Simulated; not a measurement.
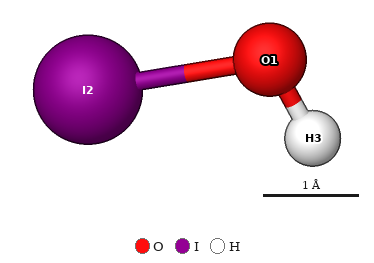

The structure (ball-and-stick view, seen at a tilt; atoms are numbered from 1 in the order of the input). Bond lengths as drawn: H–O 0.98 Å and I–O 2.05 Å.

## HIO (charge +1): single-point calculation

System: HIO (hypoiodous acid), charge +1, multiplicity 2.
Method: PBE/def2-SVP, UKS, core potentials def2-SVP.

The geometry was optimised with PBE/def2-SVP.

## What the program printed
```
Functional definition: PBE
  name "PBE"
  parameter kappa = 0.804
  parameter beta = 0.06672455060314922
  exchange = pbe_x(kappa = kappa, mu = beta*pi^2/3)
  correlation = pbe_c(beta = beta)
517 factors; their error is unknown
mean field evaluation 1: about -10127.4167 eV, gradient 7.1e1 eV
mean field evaluation 2: about -9965.4430 eV, gradient 1.5e2 eV
mean field evaluation 4: about -10141.3853 eV, gradient 3.7e1 eV
mean field evaluation 8: about -10149.2655 eV, gradient 1.7e-1 eV
mean field evaluation 16: about -10149.2567 eV, gradient 1.4e-4 eV
mean field evaluation 32: about -10148.0824 eV, gradient 9.9e0 eV
mean field -10149.25672184 eV, -372.9783051145 hartree, gradient 2.4e-5 eV, S^2 0.751028; 4 other end points of the search recorded, 0 dependent functions left out
reference -10149.25674310 eV, -372.9783058955 hartree; 17, 16 occupied and 28, 29 virtual orbitals, 517 factors
Total energy: -10149.25674310 eV, -372.9783058955 hartree
```

This output came from the following input.

## Input file
```yaml
crystal:
  periodic: [false, false, false]
  atoms:
    - symbol: O
      position_ang: [-0.403334, -0.493380, -0.270855]
    - symbol: I
      position_ang: [1.276879, 0.143280, 0.714683]
    - symbol: H
      position_ang: [-0.873555, 0.350100, -0.443818]
basis:
  gaussian: {orbitals: def2-SVP}
total_charge: 1
magnetization: {spin_polarized: true, initial_magnetization: 1}
hamiltonian: {xc: {name: PBE}}
```

Run as:
```bash
dft run job.yaml --threads 1 --pin off --max-ram 3480MiB --events-out events.jsonl --progress --plain --runs-dir runs
```

## Summary

| quantity | value |
| --- | --- |
| outcome | converged |
| total energy | −372.978306 hartree |
| basis functions | 45 |
| ⟨S²⟩ | 0.751 |
| SCF solution under orbital rotations | stable |
| hardware | 1 thread of Intel Xeon @ 2.60GHz (Ice Lake), 24 GiB of memory available, shared host |
| wall time | 1.7 s |
| peak memory | 0.11 GiB |
